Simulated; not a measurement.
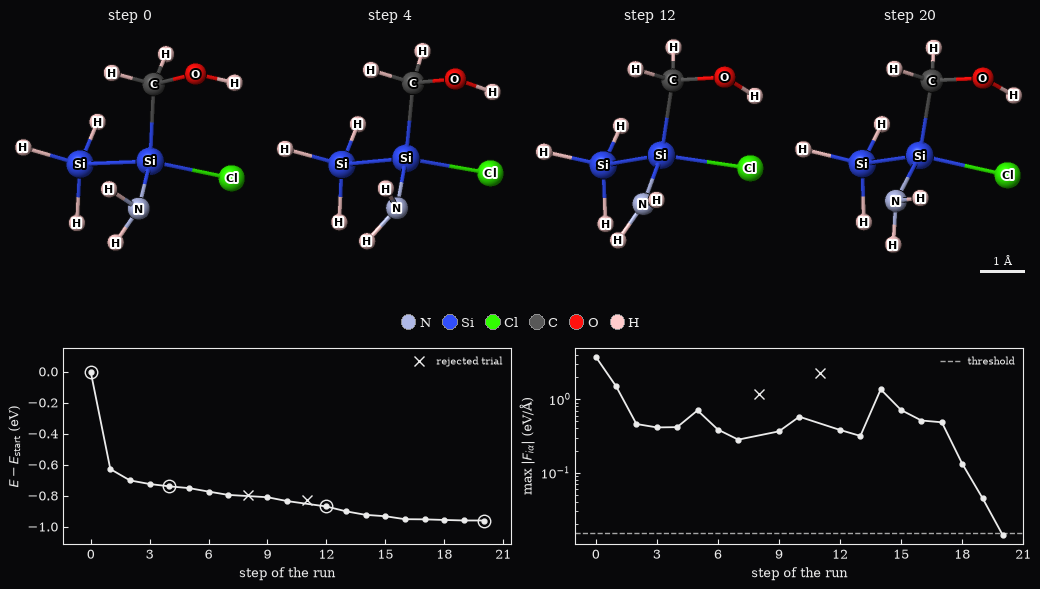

Frames of a relaxation of CH₈ClNOSi₂, marked on the history of the run. Style: ball-and-stick. Shown from a free direction.

The run was meant to prepare an end point of a later path (inversion) calculation, from a guessed geometry; whether the relaxed structure still is that end point isn't judged here.

Method: RKS r2SCANh/STO-3G.

Input file:
```yaml
crystal:
  periodic: [false, false, false]
  atoms:
    - { symbol: "N", position_ang: [-1.8897, 0.1641, 0.2249] }
    - { symbol: Si, position_ang: [-0.248, 0.0018, 0.3772] }
    - { symbol: Si, position_ang: [0.4709, -2.1838, 0.208] }
    - { symbol: Cl, position_ang: [0.2958, 0.8188, 2.2078] }
    - { symbol: C, position_ang: [0.6723, 1.0216, -0.9361] }
    - { symbol: O, position_ang: [0.3347, 2.441, -0.9954] }
    - { symbol: H, position_ang: [-2.11951, 0.20023, -0.82081] }
    - { symbol: H, position_ang: [-2.36056, -0.67271, 0.50178] }
    - { symbol: H, position_ang: [1.9815, -2.2178, 0.4665] }
    - { symbol: H, position_ang: [0.2114, -2.7478, -1.1003] }
    - { symbol: H, position_ang: [-0.1545, -3.043, 1.273] }
    - { symbol: H, position_ang: [1.7702, 0.9714, -0.736] }
    - { symbol: H, position_ang: [0.4205, 0.6342, -1.9246] }
    - { symbol: H, position_ang: [0.5614, 2.8468, -0.1286] }
basis:
  gaussian: { orbitals: STO-3G }
hamiltonian:
  xc: r2scanh
relax:
  f_tol: 0.015
  max_steps: 40
output:
  orbitals: {}
```

Launched with:
```bash
dft run input.yaml --threads 1 --pin off --max-ram 2048MiB --backend cpu --events-out ev --progress --plain --runs-dir out
```

### What happens along the run?

The largest move after the best rigid fit is that of H7, 0.79 Å. Largest moves by element: H 0.79 Å, N 0.56 Å, Si 0.28 Å, Cl 0.25 Å, O 0.23 Å, C 0.13 Å. Among the contacts that change: Si3–H9 1.533 → 1.441 Å, Si2–Cl4 2.077 → 2.158 Å, N1–Si2 1.657 → 1.734 Å, Si3–H11 1.505 → 1.442 Å. Among the angles between lasting bonds that change: Si3–Si2–C5 107.9° → 118.8°, C5–O6–H14 108.2° → 100.9°, Cl4–Si2–C5 105.7° → 99.1°. Among other motions, groups turn about Si2–C5 by about 20°. Over 18 accepted moves (20 points after the start) the energy falls by 0.960 eV. Largest force component: 3.8 eV/Å at the start, 0.014 eV/Å at the end. The line search rejected the trial steps at points 8, 11 of the run, counted from 0. Cost: 5 min on 1 thread of Intel(R) Xeon(R) Processor @ 2.50GHz (Skylake/Cascade Lake), with other jobs on the host, peak memory 0.22 GiB. From step 0 to 4: H7 moves most (0.45 Å), energy −0.740 eV. From step 4 to 12: H7 moves most (0.36 Å), energy −0.130 eV. From step 12 to 20: H8 moves most (0.35 Å), energy −0.090 eV.

```
step  E − E(0), eV  largest force component, eV/Å      note
   0        0.0000                         3.7954          
   1       -0.6283                         1.5021          
   2       -0.7015                         0.4604          
   3       -0.7248                         0.4136          
   4       -0.7398                         0.4172          
   5       -0.7510                         0.7047          
   6       -0.7734                         0.3867          
   7       -0.7949                         0.2819          
   8       -0.7924                         1.1844  rejected
   9       -0.8099                         0.3656          
  10       -0.8348                         0.5784          
  11       -0.8251                         2.2414  rejected
  12       -0.8696                         0.3820          
  13       -0.9008                         0.3169          
  14       -0.9236                         1.3638          
  15       -0.9323                         0.7130          
  16       -0.9515                         0.5134          
  17       -0.9525                         0.4859          
  18       -0.9564                         0.1331          
  19       -0.9597                         0.0451          
  20       -0.9599                         0.0140
```

Limits of the set-up: STO-3G is a minimal basis, so the numbers are rough.
